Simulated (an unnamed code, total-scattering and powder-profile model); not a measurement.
# The PDF of NiSn5

Space group Cm (no. 8), a = 11.7685 Å, b = 3.2135 Å, c = 8.1229 Å, β = 114.97°.

| site | atom | x | y | z |
| --- | --- | --- | --- | --- |
| 2a | Sn | 0.1933 | 1/2 | 0.9367 |
| 2a | Sn | 0.3612 | 0 | 0.7226 |
| 2a | Sn | 0.0289 | 0 | 0.5085 |
| 2a | Sn | 0.7342 | 0 | 0.3491 |
| 2a | Sn | 0.9879 | 0 | 0.0961 |
| 2a | Ni | 0.8610 | 1/2 | 0.2226 |

A made-up structure: cell and coordinates come from a PBEsol relaxation of a made-up starting structure.

G(r) = 4πr[ρ(r) − ρ₀] is calculated in real space: each pair gives a Gaussian of variance (Ui + Uj)(1 − δ₂/r² + Qbroad²r²) and weight bi bj/⟨b⟩², damped by exp(−(Qdamp r)²/2) and cut at Qmax. Settings: neutron weights, Uiso Sn 0.003, Ni 0.0039 Å², Qmax 25 Å⁻¹, Qdamp 0.017 Å⁻¹, Qbroad 0.01 Å⁻¹, δ₂ 2 Å², r up to 12.0 Å.

Q: Where are the maxima of G(r), and which pairs make the first ones?

| maximum (Å) | G (Å⁻²) | heaviest pairs near it |
| --- | --- | --- |
| 2.74 | 2.9 | Sn–Ni 2.676 to 2.829 Å, 1.6 per Sn on average |
| 3.20 | 6.1 | Sn–Sn 3.148 to 3.213 Å, 6 per Sn on average; Ni–Ni 3.213 Å, 2 per Ni on average |
| 3.54 | 2.9 | Sn–Sn 3.522 to 3.569 Å, 4.8 per Sn on average |
| 4.06 | -0.1 | Sn–Ni 4.064 Å, 0.8 per Sn on average |

Weights bi bj/⟨b⟩² an atom pair: Sn–Sn 0.81, Sn–Ni 1.35, Ni–Ni 2.23.

Maxima of clear prominence from the shortest distance on, r in Å (G in Å⁻²): 2.74 (2.9), 3.20 (6.1), 3.54 (2.9), 4.06 (-0.1), 4.51 (0.0), 5.25 (3.0), 5.76 (1.8), 6.08 (4.2), 6.36 (1.0), 6.78 (-2.1), 7.10 (0.0), 7.60 (3.9), 7.89 (1.5), 8.41 (3.3), 9.13 (-0.1), 9.66 (-0.8), 10.02 (1.9), 10.45 (1.6), 11.04 (2.8), 11.63 (2.0).

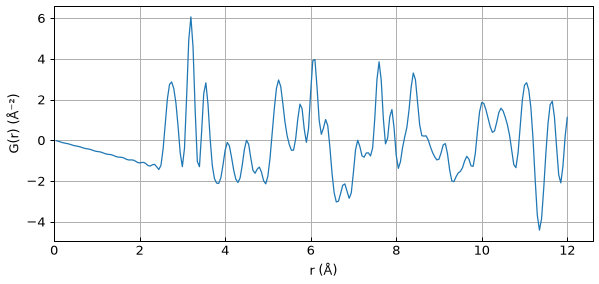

Measured cost: 12 min on 4 threads of Arm Neoverse V1, shared host (unnamed code, cell relaxation, PBEsol, spin-polarised, NiSn5, 6 atoms, k-mesh 8×8×4, cutoff 420 eV).

[A formula made up here can match a known compound.]
